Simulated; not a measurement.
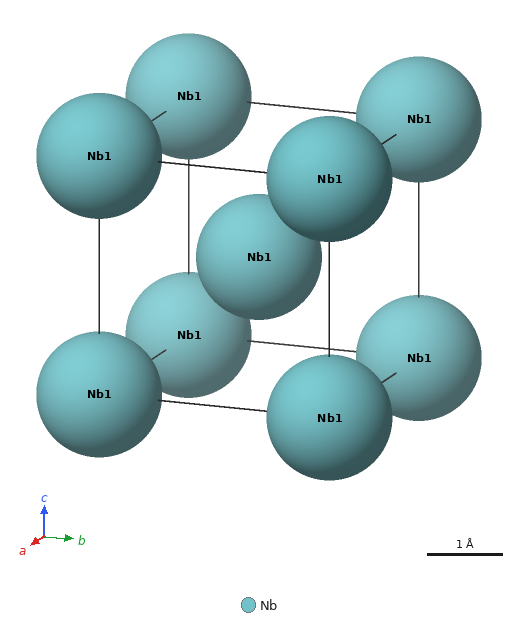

Fig. 1: The starting structure (spheres-only view of the cell 2 times as large as that of the calculation, set on its symmetry axes, seen slightly off an axis; atoms are numbered from 1 in the order of the input).

## Run report: Nb, geometry relaxation

The run: geometry relaxation of Nb (Im-3m, 1 atom in the cell). Method and program: DFT, LDA, PAW with the program's default frozen-core files, scalar-relativistic, no spin polarisation.

The structure was built on a prototype by a generator; it need not be a known phase. It belongs to a series of runs on one base structure; here: bulk cell relaxed. Figures and captions count atoms from 1; the log counts them from 0 in places.

**Input file**
```yaml
crystal:
  lattice:
    - [-1.6503519298, 1.6503519298, 1.6503519298]
    - [1.6503519298, -1.6503519298, 1.6503519298]
    - [1.6503519298, 1.6503519298, -1.6503519298]
  atoms:
    - { symbol: Nb, position: [0.0, 0.0, 0.0] }
kpoints:
  mp_grid: { grid: [18, 18, 18] }
scf:
  occupations: { method: fermi_dirac, width: 0.05 }
hamiltonian:
  xc: lda
  pseudopotentials: { kind: paw }
output:
  forces: true
  stress: true
  write_density: true
  write_potential: true
  elf: true
  volumetric_format: npy
relax:
  f_tol: 0.005
  max_steps: 40
  cell: {}
```

Hardware: 2 threads of Intel Xeon (Granite Rapids), 176 GiB of memory available, shared host.

Run as:
```bash
dft run input.yaml --threads 2 --pin off --max-ram 4096MiB --backend cpu --events-out ev --progress --plain --runs-dir out
```

**Output**
```
Engine: dft, x86_64-unknown-linux-gnu
Pseudopotentials: kind: paw
Pseudopotential: Nb, paw, valence charge 13, recommended cutoff 420 eV (normal), Nb.paw
Functional definition: SPW92
  exchange = slater_x
  correlation = pw_c
Crystal: 1 atoms, lattice volume = 17.980 Å³
Basis set: ecut = 420 eV, 369 PW (Γ)
Bands: 11, of which v1, the nominal top of the filled ones, is band 7 counted from 1 (6 counted from 0)
Symmetry: 48 space group operations
Space group: Im-3m (ITA 229), of the structure as read, at distance tolerance 2.6e-5 Å
k-points: 195 of 5832
Non-local potential: Nb, projectors of the file, l = 0: 3, l = 1: 2, l = 2: 2, l = 3: 1
PAW form: soft (Blöchl's): semilocal exchange-correlation on the pseudo side does not see the compensation charge
PAW frozen core: Nb, regenerated for the run's functional, and the local potential with it (the file was generated under x = pbe(κ = 0.804, μ = 0.2195149727645171), c = pbe(β = 0.06672455060314922))
PAW one-centre angular grid: Nb, 590 points (default); XC on 64 Gauss nodes
Initial density: superposition of atomic densities (neutral atoms: chi_scale 0, normalization atom), corrected by the library's trained network
Initial wavefunctions: pseudopotential atomic-orbital guess
Functional: x = slater, c = lda
SCF iter   1: F=—  HF=-4442.580269 eV  |F-HF|=—  |Δ(HF+E_count)|=         —  Δρ=6.50e-3  dr2=2.36e-3  ethr=1.77e-3  ⟨swp⟩=5.0  Hψ=12580  notcnv=0
preconditioner: auto → none  [metal: Δε(μ)=0.013 eV  Ē_g=7.619 eV  σ=0.050 eV  W_gap=0.07  n_scr=0 (ndim 8)  ℏωp=19.6 eV  f_vac=0.000  D(μ)=1.61/eV (n_scr^D=18)]
SCF iter   2: F=—  HF=-4442.579749 eV  |F-HF|=—  |Δ(HF+E_count)|=   5.20e-4  Δρ=3.10e-3  dr2=4.15e-4  ethr=1.81e-5  ⟨swp⟩=1.8  Hψ=4040  notcnv=0  defer=1
SCF iter   3: F=—  HF=-4442.579665 eV  |F-HF|=—  |Δ(HF+E_count)|=   8.35e-5  Δρ=5.06e-4  dr2=2.37e-5  ethr=3.19e-6  ⟨swp⟩=2.0  Hψ=3049  notcnv=0  defer=1
SCF iter   4: F=—  HF=-4442.579659 eV  |F-HF|=—  |Δ(HF+E_count)|=   6.47e-6  Δρ=9.68e-5  dr2=6.84e-7  ethr=1.83e-7  ⟨swp⟩=2.6  Hψ=3006  notcnv=0  defer=1
iter 5 did not close the SCF: its close was put off for the readings that it lacked (scf_convergence_deferred on its scf_iter line)
SCF iter   5: F=-4442.579658 eV  HF=-4442.579659 eV  |F-HF|=6.31e-8  |Δ(HF+E_count)|=   4.89e-9  Δρ=3.11e-5  dr2=8.18e-8  ethr=5.26e-9  ⟨swp⟩=2.4  Hψ=3465  notcnv=0  defer=1
SCF iter   6: F=-4442.579658 eV  HF=-4442.579658 eV  |F-HF|=3.13e-9  |Δ(HF+E_count)|=   3.68e-8  Δρ=7.02e-6  dr2=4.01e-9  ethr=6.29e-10  ⟨swp⟩=4.9  Hψ=10714  notcnv=0
SCF 1 converged in 6 iterations: F = -4442.579658 eV  dr2 = 4.01e-9
  greatest PAW one-centre occupation: 0.997 electrons in one spin orbital (limit 2), on the Nb atom at site 0 (counted from 0), in its partial waves of l = 0
relax step   1: F+E_penalty+E_count = -4442.57965847 eV  Δ(F+E_penalty+E_count) = +0.000e0 eV  max|allowed force component| = 0.000e0 eV/Å  Δτ_max = 0.0000 Å  P = -8.359 GPa  Ω = 17.980 Å³  (6 SCF iters, dr2 threshold 1.00e-7 eV, accepted)
Crystal: 1 atoms, lattice volume = 15.477 Å³
Basis set: ecut = 420 eV, 321 PW (Γ)
Initial density: handed on by an earlier stage of this run
Initial wavefunctions: those handed on with the density
iter 1 solved again at ethr=2.03e-5 eV; its pass at ethr=3.10e-3 eV (dr2=2.64e-3 eV) is discarded
SCF iter   1: F=—  HF=-4442.493904 eV  |F-HF|=—  |Δ(HF+E_count)|=         —  Δρ=6.03e-3  dr2=2.55e-3  ethr=2.03e-5  ⟨swp⟩=1.4  Hψ=16603  notcnv=0
preconditioner: auto → none  [metal: Δε(μ)=0.066 eV  Ē_g=23.964 eV  σ=0.050 eV  W_gap=0.30  n_scr=0 (ndim 8)  ℏωp=31.3 eV  f_vac=0.000  D(μ)=1.18/eV (n_scr^D=12)]
SCF iter   2: F=—  HF=-4442.494180 eV  |F-HF|=—  |Δ(HF+E_count)|=   2.76e-4  Δρ=2.35e-3  dr2=2.60e-4  ethr=1.96e-5  ⟨swp⟩=2.5  Hψ=3227  notcnv=0
SCF iter   3: F=—  HF=-4442.494427 eV  |F-HF|=—  |Δ(HF+E_count)|=   2.47e-4  Δρ=5.66e-4  dr2=1.62e-5  ethr=2.00e-6  ⟨swp⟩=1.0  Hψ=2145  notcnv=0
SCF iter   4: F=—  HF=-4442.494440 eV  |F-HF|=—  |Δ(HF+E_count)|=   1.35e-5  Δρ=2.35e-5  dr2=1.69e-8  ethr=7.69e-10  ⟨swp⟩=6.4  Hψ=12013  notcnv=0
SCF iter   5: F=-4442.494440 eV  HF=-4442.494440 eV  |F-HF|=1.83e-10  |Δ(HF+E_count)|=   4.92e-9  Δρ=2.71e-6  dr2=3.82e-10  ethr=1.30e-10  ⟨swp⟩=4.6  Hψ=10316  notcnv=0
SCF 2 converged in 5 iterations: F = -4442.494440 eV  dr2 = 3.82e-10
relax step   2: F+E_penalty+E_count = -4442.49444047 eV  Δ(F+E_penalty+E_count) = +8.522e-2 eV  max|allowed force component| = 0.000e0 eV/Å  Δτ_max = 0.0000 Å  P = +22.753 GPa  Ω = 15.477 Å³  energy of the carried Pulay correction = +2.768e-4 eV  (5 SCF iters, dr2 threshold 1.00e-7 eV, rejected (line search))
Crystal: 1 atoms, lattice volume = 17.231 Å³
iter 1 solved again at ethr=1.57e-5 eV; its pass at ethr=3.10e-3 eV (dr2=2.05e-3 eV) is discarded
SCF iter   1: F=—  HF=-4442.602278 eV  |F-HF|=—  |Δ(HF+E_count)|=         —  Δρ=4.46e-3  dr2=1.90e-3  ethr=1.57e-5  ⟨swp⟩=1.0  Hψ=16213  notcnv=0
preconditioner: auto → none  [metal: Δε(μ)=0.024 eV  Ē_g=7.937 eV  σ=0.050 eV  W_gap=0.12  n_scr=0 (ndim 8)  ℏωp=20.0 eV  f_vac=0.000  D(μ)=1.53/eV (n_scr^D=18)]
SCF iter   2: F=—  HF=-4442.602247 eV  |F-HF|=—  |Δ(HF+E_count)|=   3.12e-5  Δρ=1.60e-3  dr2=1.37e-4  ethr=1.46e-5  ⟨swp⟩=2.9  Hψ=3336  notcnv=0
SCF iter   3: F=—  HF=-4442.602381 eV  |F-HF|=—  |Δ(HF+E_count)|=   1.34e-4  Δρ=4.98e-4  dr2=1.36e-5  ethr=1.05e-6  ⟨swp⟩=1.0  Hψ=2145  notcnv=0
SCF iter   4: F=—  HF=-4442.602395 eV  |F-HF|=—  |Δ(HF+E_count)|=   1.32e-5  Δρ=9.56e-6  dr2=2.95e-9  ethr=1.05e-7  ⟨swp⟩=1.0  Hψ=2145  notcnv=0
SCF iter   5: F=—  HF=-4442.602395 eV  |F-HF|=—  |Δ(HF+E_count)|=   4.81e-7  Δρ=3.06e-6  dr2=2.95e-10  ethr=2.27e-11  ⟨swp⟩=2.2  Hψ=3493  notcnv=0
SCF iter   6: F=—  HF=-4442.602395 eV  |F-HF|=—  |Δ(HF+E_count)|=  6.55e-11  Δρ=8.75e-7  dr2=3.29e-11  ethr=2.27e-12  ⟨swp⟩=2.0  Hψ=2951  notcnv=0
SCF iter   7: F=-4442.602395 eV  HF=-4442.602395 eV  |F-HF|=9.09e-13  |Δ(HF+E_count)|=  1.27e-11  Δρ=1.73e-7  dr2=1.23e-12  ethr=1.00e-12  ⟨swp⟩=4.5  Hψ=6868  notcnv=0
SCF 3 converged in 7 iterations: F = -4442.602395 eV  dr2 = 1.23e-12
relax step   3: F+E_penalty+E_count = -4442.60239516 eV  Δ(F+E_penalty+E_count) = -2.274e-2 eV  max|allowed force component| = 0.000e0 eV/Å  Δτ_max = 0.0000 Å  P = -1.102 GPa  Ω = 17.231 Å³  energy of the carried Pulay correction = +7.864e-5 eV  (7 SCF iters, accepted)
Crystal: 1 atoms, lattice volume = 17.123 Å³
iter 1 solved again at ethr=3.42e-8 eV; its pass at ethr=3.10e-3 eV (dr2=4.45e-6 eV) is discarded
SCF iter   1: F=—  HF=-4442.602757 eV  |F-HF|=—  |Δ(HF+E_count)|=         —  Δρ=2.57e-4  dr2=5.02e-6  ethr=3.42e-8  ⟨swp⟩=2.2  Hψ=15156  notcnv=0
preconditioner: auto → none  [metal: Δε(μ)=0.004 eV  Ē_g=7.979 eV  σ=0.050 eV  W_gap=0.02  n_scr=0 (ndim 8)  ℏωp=20.1 eV  f_vac=0.000  D(μ)=1.52/eV (n_scr^D=18)]
SCF iter   2: F=—  HF=-4442.602757 eV  |F-HF|=—  |Δ(HF+E_count)|=   3.26e-7  Δρ=1.03e-4  dr2=6.00e-7  ethr=3.42e-8  ⟨swp⟩=2.9  Hψ=3341  notcnv=0
SCF iter   3: F=-4442.602758 eV  HF=-4442.602758 eV  |F-HF|=1.56e-8  |Δ(HF+E_count)|=   3.97e-7  Δρ=2.52e-5  dr2=3.88e-8  ethr=7.69e-10  ⟨swp⟩=6.9  Hψ=9693  notcnv=0
SCF 4 converged in 3 iterations: F = -4442.602758 eV  dr2 = 3.88e-8
relax step   4: F+E_penalty+E_count = -4442.60275771 eV  Δ(F+E_penalty+E_count) = -3.626e-4 eV  max|allowed force component| = 0.000e0 eV/Å  Δτ_max = 0.0000 Å  P = +0.069 GPa  Ω = 17.123 Å³  energy of the carried Pulay correction = +9.030e-5 eV  (3 SCF iters, dr2 threshold 1.00e-7 eV, accepted)
Crystal: 1 atoms, lattice volume = 17.129 Å³
iter 1 solved again at ethr=5.59e-11 eV; its pass at ethr=3.10e-3 eV (dr2=7.26e-9 eV) is discarded
SCF iter   1: F=—  HF=-4442.602758 eV  |F-HF|=—  |Δ(HF+E_count)|=         —  Δρ=1.10e-5  dr2=5.58e-9  ethr=5.59e-11  ⟨swp⟩=3.3  Hψ=16197  notcnv=0
preconditioner: auto → none  [metal: Δε(μ)=0.005 eV  Ē_g=7.976 eV  σ=0.050 eV  W_gap=0.02  n_scr=0 (ndim 8)  ℏωp=20.1 eV  f_vac=0.000  D(μ)=1.52/eV (n_scr^D=18)]
SCF iter   2: F=-4442.602758 eV  HF=-4442.602758 eV  |F-HF|=1.33e-9  |Δ(HF+E_count)|=   3.92e-9  Δρ=5.56e-6  dr2=1.42e-9  ethr=4.30e-11  ⟨swp⟩=5.3  Hψ=7942  notcnv=0
SCF 5 converged in 2 iterations: F = -4442.602758 eV  dr2 = 1.42e-9
relax step   5: F+E_penalty+E_count = -4442.60275841 eV  Δ(F+E_penalty+E_count) = -6.972e-7 eV  max|allowed force component| = 0.000e0 eV/Å  Δτ_max = 0.0000 Å  P = -0.000 GPa  Ω = 17.129 Å³  energy of the carried Pulay correction = +8.961e-5 eV  (2 SCF iters, dr2 threshold 1.20e-8 eV, accepted)
Initial wavefunctions: pseudopotential atomic-orbital guess (no wavefunctions were taken with the density)
iter 1 solved again at ethr=3.71e-8 eV; its pass at ethr=3.10e-3 eV (dr2=4.83e-6 eV) is discarded
SCF iter   1: F=—  HF=-4442.602682 eV  |F-HF|=—  |Δ(HF+E_count)|=         —  Δρ=2.68e-5  dr2=9.90e-9  ethr=3.71e-8  ⟨swp⟩=3.2  Hψ=18925  notcnv=0
SCF iter   2: F=—  HF=-4442.602682 eV  |F-HF|=—  |Δ(HF+E_count)|=   2.35e-8  Δρ=1.33e-5  dr2=2.40e-9  ethr=7.62e-11  ⟨swp⟩=1.7  Hψ=2468  notcnv=0
SCF iter   3: F=-4442.602682 eV  HF=-4442.602682 eV  |F-HF|=0.00e0  |Δ(HF+E_count)|=   5.43e-9  Δρ=1.76e-7  dr2=7.34e-13  ethr=1.00e-12  ⟨swp⟩=5.0  Hψ=9325  notcnv=0
SCF 6 converged in 3 iterations: F = -4442.602682 eV  dr2 = 7.34e-13
relax step   6: F+E_penalty+E_count = -4442.60268178 eV  Δ(F+E_penalty+E_count) = +7.662e-5 eV  max|allowed force component| = 0.000e0 eV/Å  Δτ_max = 0.0000 Å  P = -0.005 GPa  Ω = 17.129 Å³  stress off target by 4.98e-3 GPa  SCF on the basis re-selected at this cell (its energy is not comparable with the rows above)  (3 SCF iters)
```

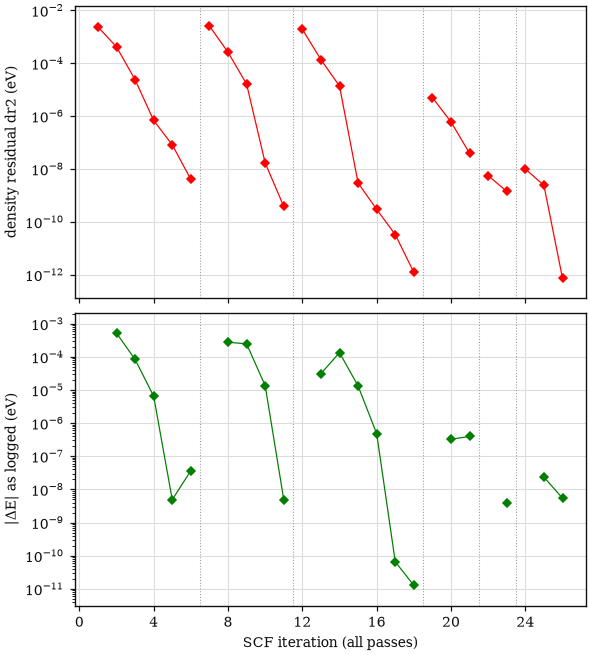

Fig. 2: Convergence of the self-consistent field: density residual dr2 and size of the energy change against the SCF iteration. The dotted lines part the SCF passes of the relaxation: geometry steps, rejected trials and re-solves on a re-selected basis. The 6 passes take 2 to 7 iterations each, 26 in all.

```
basis re-selected at this cell: Δ(F+E_penalty+E_count) = +7.662e-5 eV, ΔP = -0.005 GPa vs the last step (what re-selecting the basis moved, of the pressure what is left beyond the Pulay correction that the steps carried, after the strain that the cell walked since its last selection, with what the two solves' SCF thresholds leave and, on support functions, any second-order correction that the steps lacked; it is no measure of the basis error at this ecutwfc). This SCF's stress stands 4.98e-3 GPa from its target on what of the cell is left free (relax.cell.stress_tol is 5.00e-2 GPa) and its largest allowed force component is 0.00e0 eV/Å (relax.f_tol is 5.00e-3 eV/Å): within both
SCF converged after 3 iterations
Free energy (F): -4442.602682 eV
Harris-Foulkes:  -4442.602682 eV  (|F-HF|=0.00e0)
Internal energy: -4442.590091 eV  (E = F + TS)
E sigma→0 (E₀):  -4442.596386 eV
Entropy (-TS):   -0.012591 eV (-12.591 meV/atom)
Fermi energy:    18.558283 eV
--- Per-component energies (eV) ---
  E_band       = -56.291222
  E_kinetic    = 397.525096
  E_local      = -669.221209  (includes V_loc(G=0)·N_el)
  E_nonlocal   = 124.901670
  E_hartree    = 207.789090
  E_xc         = -175.207400
  E_vxc        = -213.650767  (∫ρ·V_xc dr)
  E_paw        = -2965.388959  (= ΣΔE_a)
  E_vpaw       = -111.424198  (= ΣTr[D̂ρ^β])
  E_aug_tail   = 0.000006  (compensation charges beyond the density's cutoff)
  E_ewald      = -1363.414080
  E_core_change = 0.425694  (= ΣΔE_core)
  E_smearing   = -0.012591  (= −TS)
  E_closure    = 0.000000  (closes the sum)
  Σ components = -4442.602682   (vs F -4442.602682, Δ=0.00e0)
--- Forces (eV/Å), atoms counted from 1 ---
  atom   1  Nb     0.00000000    -0.00000000    -0.00000000
  max |Σ_I F_I| component: 4.93e-32 eV/Å
--- Stress (GPa, compression-positive) ---
       -0.004983      -0.000000      -0.000000
        0.000000      -0.004983       0.000000
        0.000000      -0.000000      -0.004983
  P = ⅓ Tr σ = -0.0050 GPa (-0.050 kbar)
--- Band table (eV; the first three rows and the last of 195) ---
  k-point 0: bands = ["-35.5975", "-10.8343", "-10.8343", "-10.8343", "12.5575", "18.8816", "18.8816", "18.8816", "21.9542", "21.9542", "32.8517"]
  k-point 1: bands = ["-35.5885", "-10.8870", "-10.8501", "-10.8348", "12.6937", "18.7962", "18.8627", "19.0127", "21.8177", "21.9537", "32.9676"]
  k-point 2: bands = ["-35.5627", "-11.0368", "-10.8953", "-10.8363", "13.0822", "18.5608", "18.7820", "19.4011", "21.5289", "21.9593", "33.2590"]
  k-point 194: bands = ["-35.0813", "-11.9218", "-11.9218", "-11.9218", "14.5218", "14.5218", "24.5311", "24.5311", "24.5311", "28.0507", "28.0507"]
--- Relaxed structure (5 steps of the walk, 4 accepted, 1 SCFs on fresh bases) ---
  F+E_penalty+E_count = -4442.60268178 eV   max|allowed force component| = 0.000e0 eV/Å   (the final SCF, on the basis selected at the relaxed cell)
  cell:  # Å, volume = 17.1294 Å³
    - [-1.6239051310184989, 1.6239051310184989, 1.6239051310184989]
    - [1.6239051310184989, -1.6239051310184989, 1.6239051310184989]
    - [1.6239051310184989, 1.6239051310184989, -1.6239051310184989]
  atoms:
    - { symbol: Nb, position: [0.0, 0.0, 0.0] }
```

**File rho_z.tsv**
```
# z_ang	rho[e/angstrom^3]
# format = dft-planar-average/11
# lattice	-1.623905131	1.623905131	1.623905131
# lattice	1.623905131	-1.623905131	1.623905131
# lattice	1.623905131	1.623905131	-1.623905131
# sites	1
# site	41	0.000000000	0.000000000	0.000000000
0.000000	1.335456e0
0.140634	1.310907e0
0.281269	1.231475e0
0.421903	1.091274e0
0.562537	9.036395e-1
0.703172	7.033795e-1
0.843806	5.287656e-1
0.984440	4.021624e-1
1.125074	3.251565e-1
1.265709	2.869249e-1
1.406343	2.757661e-1
1.546977	2.869249e-1
1.687612	3.251565e-1
1.828246	4.021624e-1
1.968880	5.287656e-1
2.109515	7.033795e-1
2.250149	9.036395e-1
2.390783	1.091274e0
2.531418	1.231475e0
2.672052	1.310907e0
```

**File v_z.tsv**
```
# z_ang	v_es[eV]	v_tot[eV]
# format = dft-planar-average/11
# xc	lda
# density_cutoff_ev	1680
# datasets	Nb=:simpson_from_first_knot:soft:shift=-1634310
# lattice	-1.623905131	1.623905131	1.623905131
# lattice	1.623905131	-1.623905131	1.623905131
# lattice	1.623905131	1.623905131	-1.623905131
# sites	1
# site	41	0.000000000	0.000000000	0.000000000
0.000000	-3.714536e0	-1.883569e1
0.140634	-3.152391e0	-1.818017e1
0.281269	-1.529406e0	-1.627124e1
0.421903	9.758629e-1	-1.328790e1
0.562537	4.095276e0	-9.532551e0
0.703172	7.491107e0	-5.414005e0
0.843806	1.078109e1	-1.402967e0
0.984440	1.359166e1	2.043563e0
1.125074	1.564527e1	4.583777e0
1.265709	1.683164e1	6.069661e0
1.406343	1.720451e1	6.542630e0
1.546977	1.683164e1	6.069661e0
1.687612	1.564527e1	4.583777e0
1.828246	1.359166e1	2.043563e0
1.968880	1.078109e1	-1.402967e0
2.109515	7.491107e0	-5.414005e0
2.250149	4.095276e0	-9.532551e0
2.390783	9.758629e-1	-1.328790e1
2.531418	-1.529406e0	-1.627124e1
2.672052	-3.152391e0	-1.818017e1
```

**Trajectory as extended XYZ (Å, eV, eV/Å), 6 frames, from step=1 to step=6**
```
1
Lattice="-1.6504 1.6504 1.6504 1.6504 -1.6504 1.6504 1.6504 1.6504 -1.6504" Properties=species:S:1:pos:R:3:forces:R:3 step=1 energy=-4442.57966 pressure_GPa=-8.36
Nb    0.0000    0.0000    0.0000    0.0000   0.0000   0.0000
1
Lattice="-1.5699 1.5699 1.5699 1.5699 -1.5699 1.5699 1.5699 1.5699 -1.5699" Properties=species:S:1:pos:R:3:forces:R:3 step=2 energy=-4442.49444 pressure_GPa=22.75 accepted=F
Nb    0.0000    0.0000    0.0000    0.0000   0.0000   0.0000
1
Lattice="-1.6271 1.6271 1.6271 1.6271 -1.6271 1.6271 1.6271 1.6271 -1.6271" Properties=species:S:1:pos:R:3:forces:R:3 step=3 energy=-4442.60239 pressure_GPa=-1.10
Nb    0.0000    0.0000    0.0000    0.0000   0.0000   0.0000
1
Lattice="-1.6237 1.6237 1.6237 1.6237 -1.6237 1.6237 1.6237 1.6237 -1.6237" Properties=species:S:1:pos:R:3:forces:R:3 step=4 energy=-4442.60276 pressure_GPa=0.07
Nb    0.0000    0.0000    0.0000    0.0000   0.0000   0.0000
1
Lattice="-1.6239 1.6239 1.6239 1.6239 -1.6239 1.6239 1.6239 1.6239 -1.6239" Properties=species:S:1:pos:R:3:forces:R:3 step=5 energy=-4442.60276 pressure_GPa=-0.00
Nb    0.0000    0.0000    0.0000    0.0000   0.0000   0.0000
1
Lattice="-1.6239 1.6239 1.6239 1.6239 -1.6239 1.6239 1.6239 1.6239 -1.6239" Properties=species:S:1:pos:R:3:forces:R:3 step=6 energy=-4442.60268 pressure_GPa=-0.00
Nb    0.0000    0.0000    0.0000    0.0000   0.0000   0.0000
```

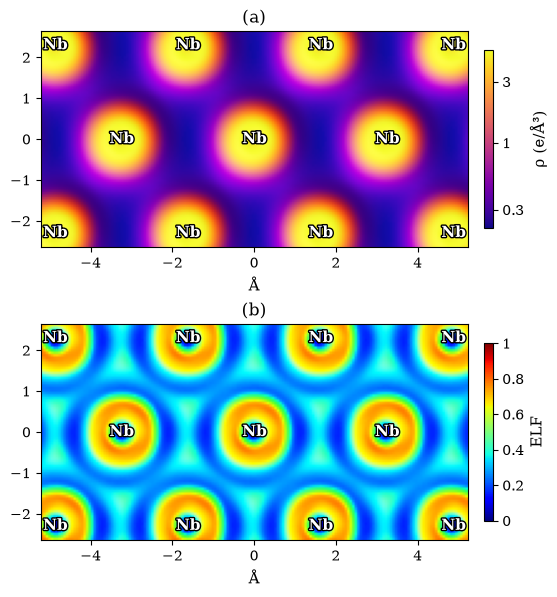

Fig. 3: (a) valence electron density; (b) electron localisation function on the (011̄) plane of the conventional cell. Nb–Nb (2.81 Å): the density is about 0.31 e/Å³ at the midpoint; the ELF is about 0.25 at the midpoint; no localised pair between them. Away from the nuclei the density in this plane falls to 0.22 e/Å³ at its lowest. The strong features right at Nb lie inside the PAW spheres (semicore, d or f shells) and say nothing about bonding. In a PAW calculation such maps are meaningful between the atoms, not at the nuclei.

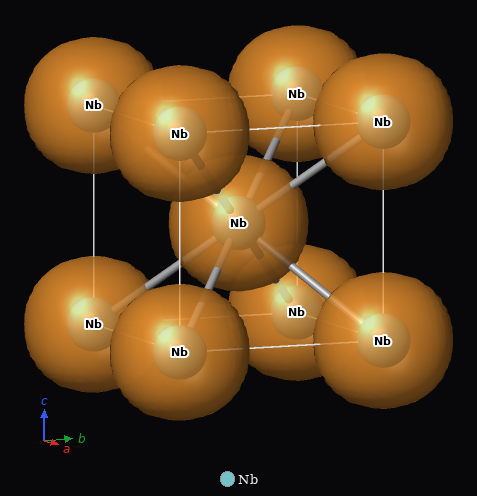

Fig. 4: Isosurface of the valence charge density (pseudo) at 0.6 e/Å³ (orange), seen slightly off an axis. Sticks mark near contacts. The outline is the cell set on symmetry axes. At this value the density breaks into separate islands; it holds about 70 % of the electrons treated as valence (semicore included). It is pinched off along the Nb–Nb (2.81 Å) contacts. On the grid the lowest density along these lines, outside the cores, is 0.31 e/Å³ (Nb–Nb, 2.81 Å).

**Summary**

```tsv
quantity	value
outcome	converged
space group (tolerance 0.01 Å)	Im-3m (229)
electrons treated	13
free energy	−4442.6027 eV
Fermi energy	18.558 eV
pressure	0.00 GPa
final volume	17.13 Å³
largest force (length of the vector) at the end	under 0.001 eV/Å
final cell	a = 2.813 Å, b = 2.813 Å, c = 2.813 Å, α = 109.47°, β = 109.47°, γ = 109.47°
wall time	3 s (CPU time 5.5 s)
peak memory	0.39 GiB
```
